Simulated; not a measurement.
# What relaxation does to 96SiO₂–4B₂O₃ (mol %) glass

A 96SiO₂–4B₂O₃ (mol %) glass at 2.18 g/cm³. 86 atoms were melted at 4000 K with Guillot and Sator's pair potential (2007) with the boron terms of Wang and co-workers (2018) and cooled to 300 K at 100 K/ps. After that cell and atoms were relaxed with PBE, which took the density from 2.18 to 2.24 g/cm³. The plots compare the cell that the potential left with the relaxed one, as smoothed shares.

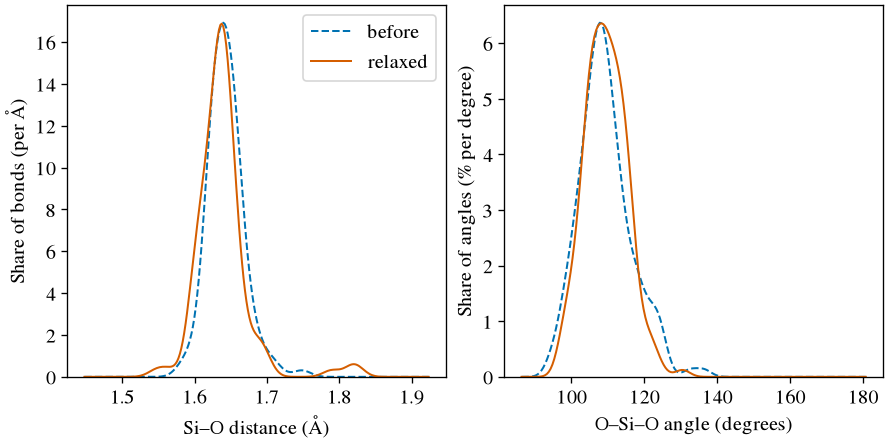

The mean Si–O bond goes from 1.643 to 1.639 Å, and its spread from 0.024 to 0.038 Å. The O–Si–O angles average 109.3° before and 109.4° after, with standard deviations of 7.2° and 5.7°. The relaxation frees 46 meV per atom. No Si atom changes its number of O neighbours.

Values given without a source come from calculations.

Measured cost of the runs behind these results (PBE, Si27B2O57, 86 atoms, k-mesh 1×1×1, cutoff 420 eV), all on 4 threads of Arm Neoverse V1, shared host:

| run | wall time |
| --- | --- |
| SCF | 12 s |
| cell relaxation | 2.4 min |
